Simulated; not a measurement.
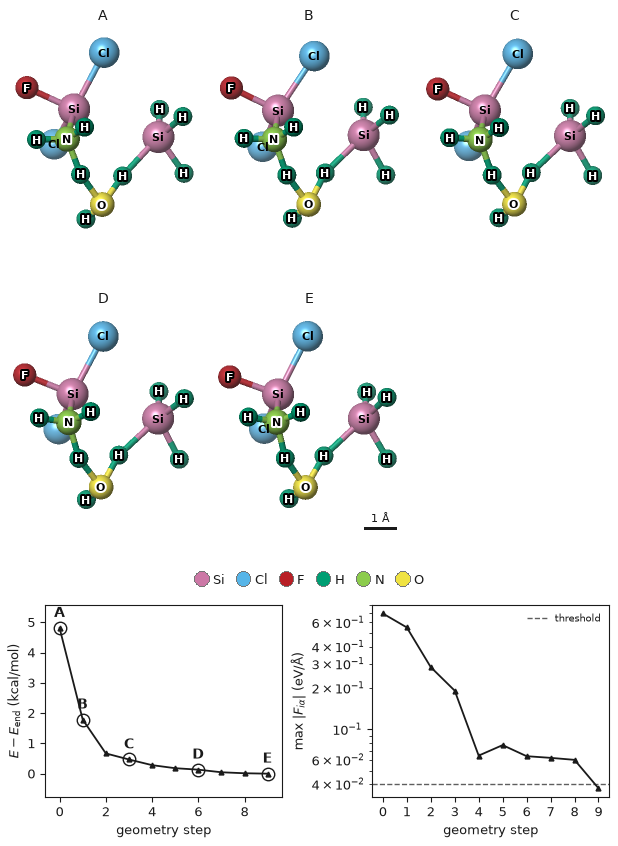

Frames of a constrained relaxation of Si$_{2}$NH$_{8}$OCl$_{2}$F, marked on the history of the run. The picture is a ball-and-stick view, seen at a tilt.

The reaction that was planned forms Si1–N7, H6–O9, Si2–H8 and breaks Si1–Si2, H6–N7, H8–O9 (atoms numbered from 1 in input order).

Method: RKS PBE0-D4/def2-SVP. Settings: held fixed: the distance between atoms 1 (Si) and 7 (N), the distance between atoms 6 (H) and 9 (O), the distance between atoms 2 (Si) and 8 (H), the distance between atoms 1 (Si) and 2 (Si), the distance between atoms 6 (H) and 7 (N), the distance between atoms 8 (H) and 9 (O), counting from 1; force threshold 0.04 eV/Å; at most 150 steps.

What happens along the run?

The largest move after the best rigid fit is that of an H atom, 0.34 Å. By element the largest moves are H 0.34 Å, Cl 0.24 Å, F 0.23 Å, O 0.17 Å, N 0.13 Å, Si 0.11 Å. Some distances before and after: Cl–Si 3.262 → 3.187 Å, H–Si 1.467 → 1.500 Å, Cl–Si 2.059 → 2.083 Å, Cl–Si 2.050 → 2.070 Å. Bond angles that change, for instance: Cl–Si–Cl 134.7° → 123.8°, Cl–Si–N 110.9° → 118.5°, Si–H–O 170.0° → 162.6°. The energy falls by 4.81 kcal/mol in 9 geometry steps. Largest force component left free by the constraints: 0.7 eV/Å at the start, 0.037 eV/Å at the end. From step 0 to 1: a Cl atom moves most (0.19 Å), energy −3.02 kcal/mol. From step 1 to 3: a Cl atom moves most (0.11 Å), energy −1.32 kcal/mol. From step 3 to 6: an H atom moves most (0.13 Å), energy −0.34 kcal/mol. From step 6 to 9: an H atom moves most (0.14 Å), energy −0.13 kcal/mol.

Run time: the PBE0-D4/def2-SVP run behind this (15 atoms in its input) took 38 s of wall time on one NVIDIA H100 GPU, with 4 threads of AMD EPYC 7R13. Command: `dft run in.yaml --threads 4 --pin off --events-out ev --progress --plain --max-ram 66560MiB --backend cuda --devices 0, --max-vram 37GiB`. The host and GPU were shared, so the time is rough. The program was a development build.
